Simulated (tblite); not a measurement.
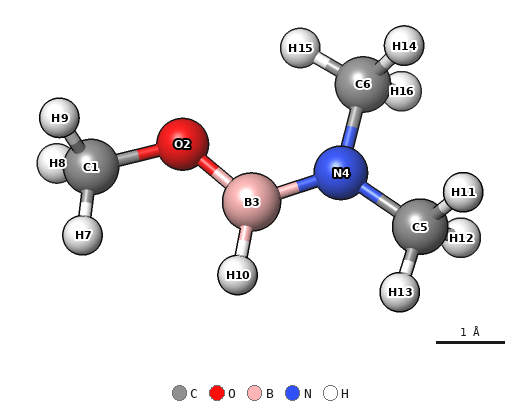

**Figure 1.** The input geometry (ball-and-stick view, seen at a tilt; atoms are numbered from 1 in the order of the input).

## Relaxed scan of C₃H₁₀BNO

System: C₃H₁₀BNO.
Method: GFN2-xTB relaxed scan under a harmonic restraint, gas phase (tblite 0.8.0).

Input file:
```
{"job": {"xc": "GFN2-xTB", "basis": "xTB", "coordinate": [["t", [1, 2, 3, 4], 0.25], ["t", [1, 2, 3, 5], 0.25], ["t", [9, 2, 3, 4], 0.25], ["t", [9, 2, 3, 5], 0.25]], "kind": "drive"}, "charge": 0, "multiplicity": 1}
C      2.684148     0.622633     0.564701
O      1.336754     0.257360     0.655034
B      0.517127     0.196749    -0.430936
N     -0.814032    -0.179303    -0.233979
C     -1.790962    -0.286300    -1.288898
C     -1.353695    -0.503367     1.066340
H      2.981117     0.843856    -0.464800
H      3.303369    -0.195705     0.945003
H      2.856961     1.509300     1.182515
H      0.902007     0.451005    -1.518146
H     -2.631202     0.393640    -1.108225
H     -2.187149    -1.306355    -1.347136
H     -1.334055    -0.033219    -2.241779
H     -2.178953     0.170546     1.320675
H     -0.566057    -0.401033     1.806498
H     -1.732978    -1.530862     1.081722
```

The first line tells a small driver script what to run in tblite; the rest is the geometry in Å.

Hardware: 1 CPU thread, shared host.

Command:
```bash
OMP_NUM_THREADS=1 python <driver script> task.json out
```

Log:
```
point  coordinate     E/eV
  0    -75.800     -538.98903
  1    -61.400     -538.86678
  2    -46.900     -538.67783
  3    -31.800     -538.46148
  4    -16.000     -538.28876
  5      0.000     -538.22899
  6     16.000     -538.28528
  7     31.800     -538.45989
  8     46.800     -538.67066
  9     61.500     -538.85994
 10     75.700     -538.97906
 11     90.000     -539.02281
```

Key numbers:

| quantity | value |
| --- | --- |
| outcome | converged |
| wall time | 2.3 s |
| peak memory | 0.19 GiB |

Hardware used: one thread of Intel Xeon Platinum 8488C. The machine was shared with other jobs.
